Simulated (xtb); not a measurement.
**Run report: C₃H₇AlCl₂O, optimise+frequencies calculation**

The run: optimise+frequencies calculation of C₃H₇AlCl₂O (AlCl2(OiPr)), SMILES CC(C)[O][Al]([Cl])[Cl]. Method and program: GFN1-xTB, ALPB solvent phenol (xtb 6.7.1).

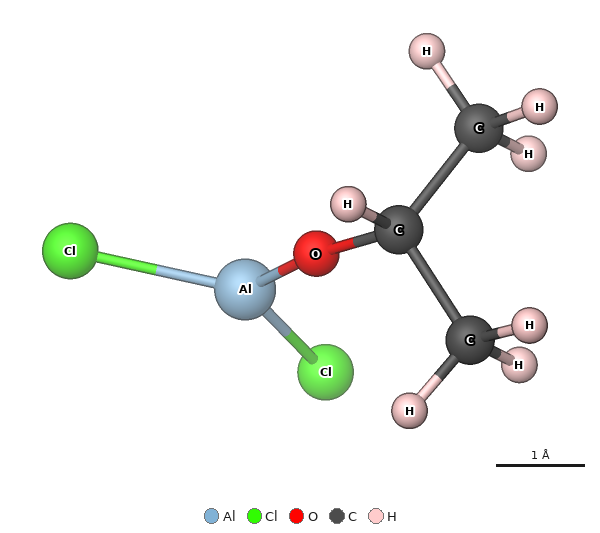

*The input geometry (ball-and-stick view, seen at a tilt). Sticks mark near contacts.*

Bond lengths as drawn: Al–Cl 2.03 to 2.04 Å, Al–O 1.60 Å, C–C 1.53 Å, C–H 1.08 to 1.11 Å and C–O 1.43 Å.

## Input file (mol.json)
```
{"schema_name": "qcschema_molecule", "schema_version": 2, "symbols": ["Al", "Cl", "Cl", "O", "C", "C", "C", "H", "H", "H", "H", "H", "H", "H"], "geometry": [2.00118784, 3.5860539, -2.30685104, 5.67181076, 4.38119585, -3.16758539, -0.86558716, 5.86297546, -3.47776692, 1.46193937, 1.11470598, -0.63670731, 0.48790272, -0.96221075, 0.77483306, -0.77207217, -2.85602435, -1.00907029, -1.38302819, 0.00205224, 2.74704196, 2.10280219, -1.88176849, 1.7300197, -2.35830261, -1.95893356, -1.92776442, -1.44395863, -4.50018623, 0.04491879, 0.55487839, -3.46993401, -2.45239964, -0.43046638, 1.39944046, 3.91724541, -2.9564066, 0.890558, 1.81833416, -2.04674347, -1.5557775, 3.9497109], "molecular_charge": 0, "molecular_multiplicity": 1}
```

## File xtb.inp
```
$thermo
   sthr=100
$gbsa
   gbsagrid=tight
$end
```

Machine: 1 thread of Arm Neoverse N1, 98 GiB of memory available, shared host.

Run as:
```bash
xtb mol.json --alpb phenol --acc 0.3 --input xtb.inp --ohess extreme --gfn 1 --dipole -P 1 > xtb.out
```

## The program's output
```
* xtb version 6.7.1
########################################################################
[ERROR] Program stopped due to fatal error
-2- reading geometry input 'mol.json' failed
-1- JSON support not enabled
########################################################################
```

## Standard error
```
ERROR STOP
Error termination. Backtrace:
abnormal termination of xtb
```

## What the run reported

| quantity | value |
| --- | --- |
| outcome | refused by the program |

Settings chosen away from the usual ones: method = gfn1-xtb; task = optfreq; x = {"rotor_cutoff": 100, "surface_grid": "tight", "accuracy": 0.3}; geo = {"rattle": 0.01}; partner = rattled; sm = ALPB; solvent = phenol; opt_level = extreme. The program refused the input.

The xtb run behind this (14 atoms in its input) lasted 0.03 s of wall time on one thread of Arm Neoverse N1. The machine was shared, so the time is rough.
